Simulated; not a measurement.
# Short-range order in amorphous HgSe₀.₂₄S₀.₇₆

Amorphous HgSe₀.₂₄S₀.₇₆ at 7.67 g/cm³. 66 atoms were held at 2500 K as a melt, then quenched to 500 K at 100 K/ps, with the Stillinger–Weber potential of Zhou and co-workers (2013). After that the atoms were relaxed with PBE in the fixed cell. At this density PBE finds a pressure of 2.5 GPa: the cell would rather grow. g(r) compares the number of pairs at each distance with that of a uniform spread of atoms; distances are smeared by 0.07 Å. Other pairs aren't drawn.

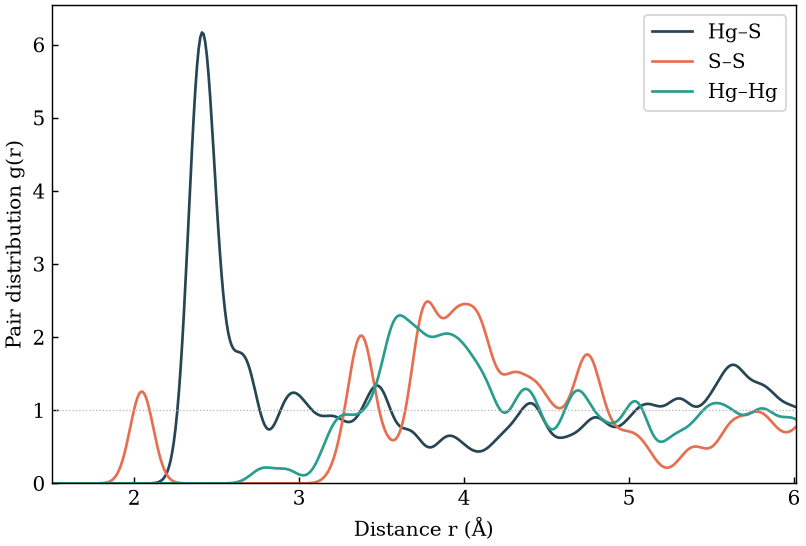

g(r) of Hg–S peaks at 2.4 Å. Counted to 2.8 Å, a Hg atom has 1.8 S neighbours on average, and 0.1 Å less or more makes that 1.6 or 1.9. Its Se neighbours aren't counted here. The curves end at 6.0 Å, half the width of the periodic box.

Values given without a source come from calculations.

Measured cost: 9.6 min on 8 threads of Arm Neoverse V2, shared host (relaxation of atoms, PBE, Hg33Se8S25, 66 atoms, k-mesh 1×1×1, cutoff 420 eV).
